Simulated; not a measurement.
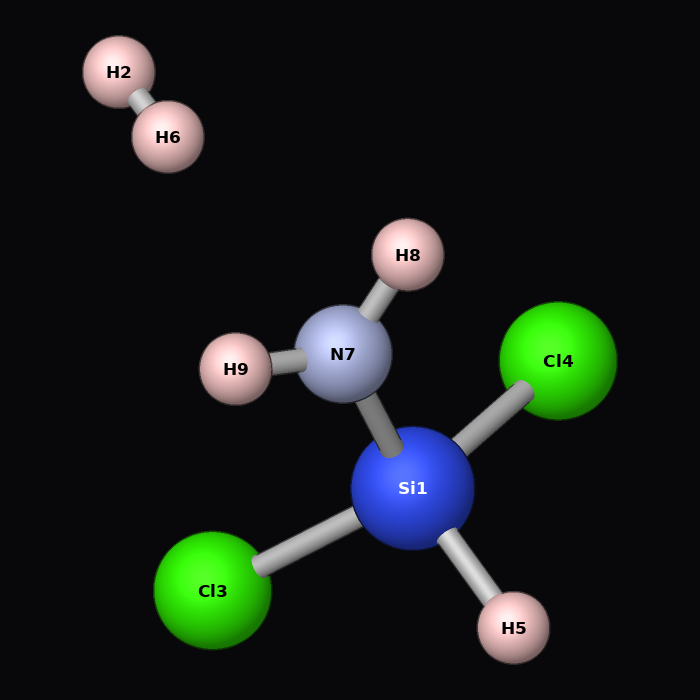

The questions are on Mulliken charges. Computed geometry: PBE0-D4/def2-TZVP optimisation. No frequency run is at hand to confirm it as a minimum. Level of theory: RKS PBE0-D4/def2-TZVP.

Which atom carries the highest charge (most positive or least negative)?

Si1 (0.60 e).

And the lowest?

N7 (−0.61 e).

List the Mulliken charges.

```csv
atom,value (e)
Si1,0.60
H2,0.00
Cl3,−0.23
Cl4,−0.23
H5,−0.02
H6,−0.01
N7,−0.61
H8,0.25
H9,0.25
```

Mulliken values depend strongly on the basis set and can even reverse the polarity of a bond.

Cost: the PBE0-D4/def2-TZVP run behind this (9 atoms in its input) took 44 s (wall time) on 4 threads of Arm Neoverse V2. The host was shared, and the program was a development build.
